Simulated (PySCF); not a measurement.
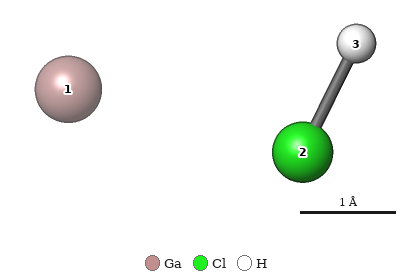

Fig. 1: The structure (ball-and-stick view, seen at a tilt; atoms are numbered from 1 in the order of the input). Sticks mark near contacts.

**Frequency calculation, with input and output: GaHCl (charge +1)**

GaHCl, charge +1, computed with PBE0-D3(BJ)/def2-TZVPD harmonic vibrations by differences of gradients, gas phase (PySCF 2.14.0).

The geometry comes from this level: PBE0-D3(BJ)/def2-TZVPD.

### The input
```
{"job": {"kind": "irdft", "xc": "PBE0", "basis": "def2-TZVPD", "disp": "d3bj", "grid": 3}, "charge": 1, "multiplicity": 1, "parts": [{"atoms": "0-0", "charge": 1, "multiplicity": 1}, {"atoms": "1-2", "charge": 0, "multiplicity": 1}]}
Ga    -0.179511    -0.245104     0.162545
Cl    -0.164375     1.614231     2.276698
H     -0.330555     0.884619     3.326886
```

The first line tells a small driver script what to run in PySCF; the rest is the geometry in Å.

Hardware: 1 CPU thread, shared host.

Launched with:
```bash
OMP_NUM_THREADS=1 python <driver script> task.json out
```

### Output
```
coarse grid: 16208 points
cycle   1  E = -2384.9684223963  dE = -2.924e-01  |g| = 6.584e-01  |ddm| = 1.037e+00
cycle   2  E = -2384.9585748217  dE =  9.848e-03  |g| = 8.456e-01  |ddm| = 1.002e+00
cycle   3  E = -2385.0183118108  dE = -5.974e-02  |g| = 2.498e-02  |ddm| = 4.022e-01
cycle   4  E = -2385.0184357838  dE = -1.240e-04  |g| = 8.035e-03  |ddm| = 3.296e-02
cycle   5  E = -2385.0184502508  dE = -1.447e-05  |g| = 2.869e-03  |ddm| = 6.522e-03
cycle   6  E = -2385.0184515237  dE = -1.273e-06  |g| = 5.831e-04  |ddm| = 2.044e-03
final grid: 49592 points
cycle   7  E = -2385.0183976730  dE = -2.019e-08  |g| = 6.098e-04  |ddm| = 1.174e-03
cycle   8  E = -2385.0183976603  dE =  1.277e-08  |g| = 6.972e-04  |ddm| = 9.552e-04
cycle   9  E = -2385.0183977461  dE = -8.583e-08  |g| = 4.733e-05  |ddm| = 4.779e-04
cycle  10  E = -2385.0183977463  dE = -2.642e-10  |g| = 4.308e-06  |ddm| = 2.866e-05
```

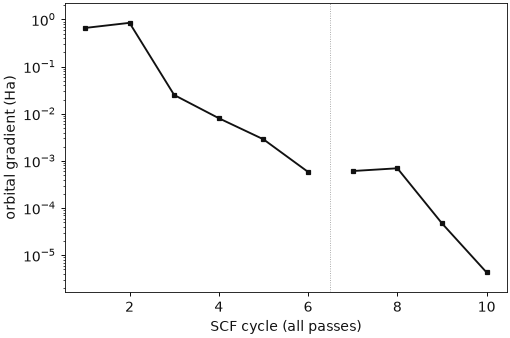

Fig. 2: Convergence of the self-consistent field: orbital gradient against the SCF cycle. The dotted line marks the change from a coarse to the final integration grid. The first 6 cycles use a coarse grid, the final grid takes over at cycle 7, and the field converges after 10 cycles in all.

```
converged SCF energy = -2385.0183977463

mode    cm-1     km/mol
  1     137.3     29.50
  2     379.5     29.02
  3    2910.0    144.53
```

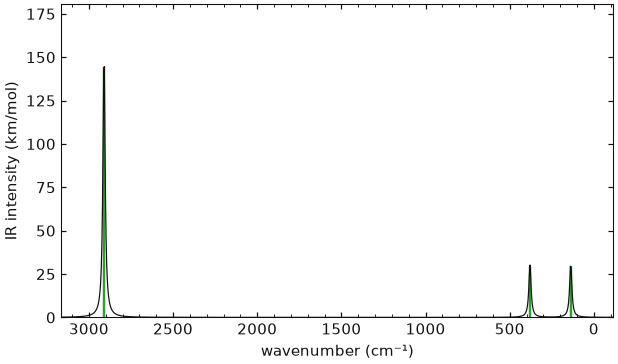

Fig. 3: Harmonic infrared spectrum, unscaled: sticks (degenerate modes added up, dark ones marked on the axis) with a Lorentzian envelope of 16 cm⁻¹ full width, scaled to the tallest stick. 3 modes from 137 to 2910 cm⁻¹, none imaginary. The strongest line is at 2910 cm⁻¹ (145 km/mol). All modes, in cm⁻¹ (km/mol): 137 (30), 380 (29), 2910 (145).

### Key numbers

| quantity | value |
| --- | --- |
| outcome | converged |
| total energy | −2385.018398 hartree |
| wall time | 99 s |
| peak memory | 0.52 GiB |

Hardware: one thread of Arm Neoverse N1. The machine was shared with other jobs.
